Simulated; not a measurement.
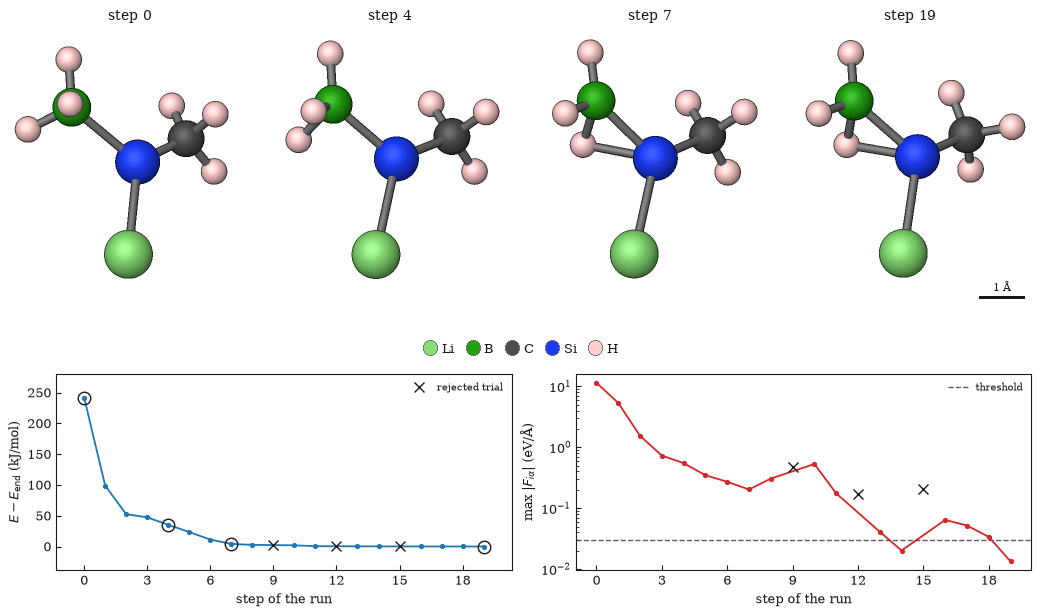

Frames of a relaxation of CH$_{6}$BLiSi, marked on the history of the run. The picture is a ball-and-stick view, seen at a tilt.



Method: RKS PBE-D4/def2-SVP.

Input
```yaml
crystal:
  periodic: [false, false, false]
  atoms:
    - {symbol: Li, position_ang: [-1.790191, -1.052630, -2.159874]}
    - {symbol: B, position_ang: [0.112165, -1.217921, 0.910097]}
    - {symbol: C, position_ang: [0.170489, 1.515913, -0.538180]}
    - {symbol: Si, position_ang: [-0.409236, 0.061863, -0.558948]}
    - {symbol: H, position_ang: [1.175045, 1.353971, -0.975529]}
    - {symbol: H, position_ang: [0.361062, 1.948781, 0.451328]}
    - {symbol: H, position_ang: [-0.317280, 2.259671, -1.172250]}
    - {symbol: H, position_ang: [-0.856496, -1.572920, 1.418204]}
    - {symbol: H, position_ang: [0.817207, -0.910442, 1.765007]}
    - {symbol: H, position_ang: [0.568285, -2.170222, 0.454490]}
basis:
  gaussian: {orbitals: def2-SVP}
hamiltonian: {xc: pbe, dispersion: d4}
relax: {f_tol: 0.03, max_steps: 250}
```

Run as
```bash
dft run in.yaml --threads 2 --pin off --events-out ev --progress --plain --max-ram 4352MiB
```

Q: What happens along the run?

A: H8 moves most after the best rigid fit: 1.04 Å. By element the largest moves are H 1.04 Å, Si 0.45 Å, Li 0.39 Å, B 0.26 Å, C 0.11 Å. Some distances before and after: Si4–H8 2.604 → 1.738 Å, C3–Si4 1.565 → 1.918 Å, B2–H8 1.150 → 1.385 Å, B2–Si4 2.017 → 1.937 Å. Bond angles that change, for instance: Si4–B2–H8 107.5° → 60.4°, H9–B2–H10 105.8° → 119.7°, Si4–B2–H10 109.8° → 117.3°. The energy falls by 241.9 kJ/mol in 16 accepted moves (19 points after the start). Largest force component: 11 eV/Å at the start, 0.013 eV/Å at the end. The line search rejected the trial steps at points 9, 12, 15 of the run, counted from 0. The forces were under the threshold at step 14 (counted from 0), but the run went on from there. From step 0 to 4: H10 moves most (0.44 Å), energy −206.6 kJ/mol. From step 4 to 7: H8 moves most (0.58 Å), energy −31.0 kJ/mol. From step 7 to 19: H7 moves most (0.41 Å), energy −4.19 kJ/mol.

The run behind this (10 atoms in its input) took 36 s (wall time) on 2 threads of Arm Neoverse V2. The host was shared with other jobs. The program was a development build.
